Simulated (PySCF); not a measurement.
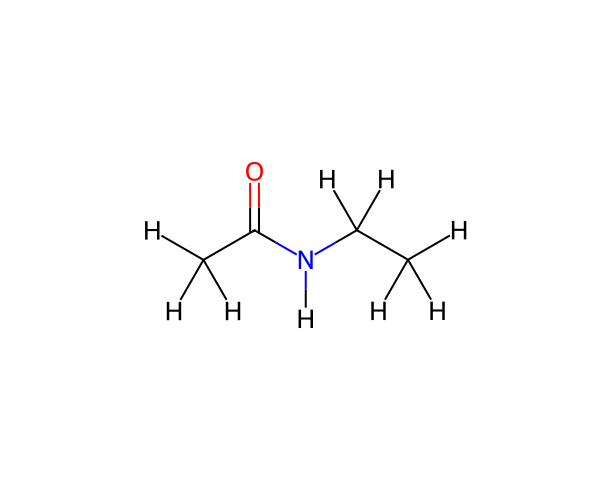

2D structure.

**Write the SMILES.**

CCNC(C)=O

**What is the molecular formula?**

C4H9NO.

**An optimisation with PBE0-D3(BJ)/def2-SVP gave a structure of which point group?**

C1. Other conformers may differ.

The parts below concern this one geometry. Atoms keep their numbers from picture to picture. Computed geometry: PBE0-D3(BJ)/def2-SVP optimisation. No frequency run is at hand to confirm it as a minimum.

**Geometry**

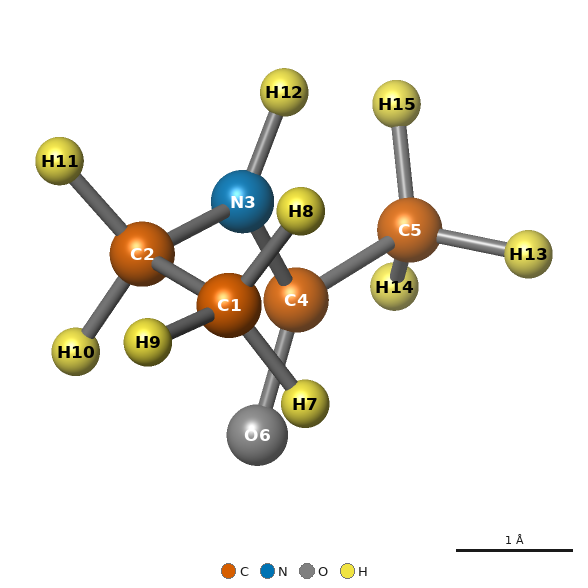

No frequency run is at hand to confirm it as a minimum.

What are the angles C1–C2–N3, C1–C2–H11, C2–C1–H7, C2–C1–H8, C2–C1–H9, C2–N3–H12, N3–C2–H10, N3–C2–H11, C4–N3–H12, C4–C5–H13, C4–C5–H14, C4–C5–H15?

```tsv
angle	degrees
C1–C2–N3	113.5
C1–C2–H11	110.8
C2–C1–H7	110.2
C2–C1–H8	111.5
C2–C1–H9	110.8
C2–N3–H12	119.0
N3–C2–H10	106.4
N3–C2–H11	108.6
C4–N3–H12	118.9
C4–C5–H13	109.1
C4–C5–H14	108.5
C4–C5–H15	113.3
```

**Electronic properties**

No frequency run is at hand to confirm it as a minimum. Method: B97-2/pcJ-1, gas phase (PySCF 2.14.0).

**What is the LUMO energy (Kohn–Sham orbital)?**

0.80 eV.

**Estimate the dipole moment.**

3.72 D.

**Estimate the HOMO energy (Kohn–Sham orbital).**

−6.87 eV.

**Spin–spin coupling**

No frequency run is at hand to confirm it as a minimum. Method: CAM-B3LYP/pcJ-1 indirect spin-spin coupling, non-relativistic, gas phase (PySCF 2.14.0). Isotopes: 13C, 1H, 15N, 17O.

Give the spin–spin coupling constants of these pairs, with the number of bonds between them: C2/N3, N3/C4, N3/H10, N3/C5, N3/H15, N3/H14, N3/H7, N3/H9.

```csv
pair,bonds apart,J (Hz)
"C2, N3",1,−13.3
"N3, C4",1,−16.2
"N3, H10",2,1.4
"N3, C5",2,−10.5
"N3, H15",3,−0.6
"N3, H14",3,−2.5
"N3, H7",3,−0.9
"N3, H9",3,−6.3
```

**Quadrupole coupling**

No frequency run is at hand to confirm it as a minimum. Electric field gradients from the ground-state density, PBE0/pcJ-1 (PySCF 2.14.0), non-relativistic apart from any core potentials.

Give the largest field-gradient component, the quadrupole coupling constant and the asymmetry for 14N at N3 (Q = 20.44 mb), 17O at O6 (Q = −25.6 mb), 2H at H7 (Q = 2.86 mb), 2H at H8 (Q = 2.86 mb).

```csv
atom,V_zz (a.u.),e²qQ/h (MHz),η
N3,−0.971,−4.66,0.06
O6,−1.569,9.44,0.04
H7,0.282,0.190,0.02
H8,0.283,0.191,0.04
```

Wall-clock times with 15 atoms in the input: B97-2/pcJ-1 indirect spin-spin coupling, 46 s; PBE0/pcJ-1 indirect spin-spin coupling, 47 s; CAM-B3LYP/pcJ-1 indirect spin-spin coupling, 55 s; PBE0-D3(BJ)/def2-SVP geometry optimisation, 65 s. They ran on one thread of Arm Neoverse V2. Each time covers all that its run computed. The hosts were shared with other jobs, which can slow a run.
